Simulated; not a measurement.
# Work function of Se/K(100)

A slab of Se/K(100) between vacuum on both sides (PBE, 3 × 3 k-points in the plane). The curve is the electrostatic potential energy of an electron, averaged over planes parallel to the surface; zero is the Fermi level.

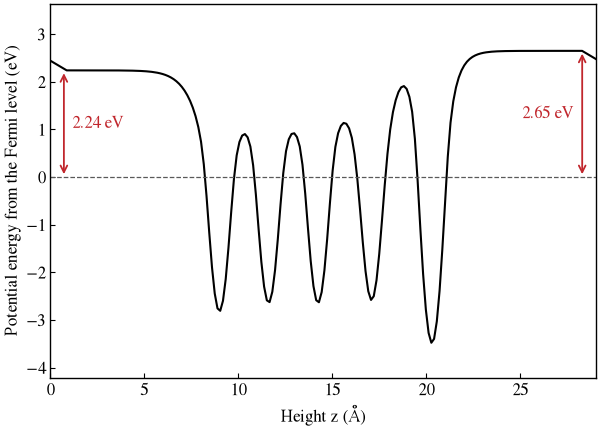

Away from the slab the potential is flat, and its height above the Fermi level is the work function: 2.65 eV on the upper face and 2.24 eV on the lower one. The difference of 0.41 eV is the step that the slab's dipole makes between its two sides. The kink at the cell's edge is the counter-step of the dipole correction. There is one Se atom to 54.7 Å² of surface. Se sits on the upper face alone, in hollows; whether it would rather sit elsewhere isn't told here. The lower face is bare. Near the atoms the curve depends on how their cores are smoothed; only its flat parts count here. With so few layers the work function can still change by about a tenth of an eV as the slab grows.

Unless a measurement is named, the values are calculated.

Run time: 3.6 min on 4 threads of Arm Neoverse V2, shared host (relaxation of atoms and DOS, PBE, K10Se, 22 atoms, k-mesh 3×3×1, cutoff 420 eV).
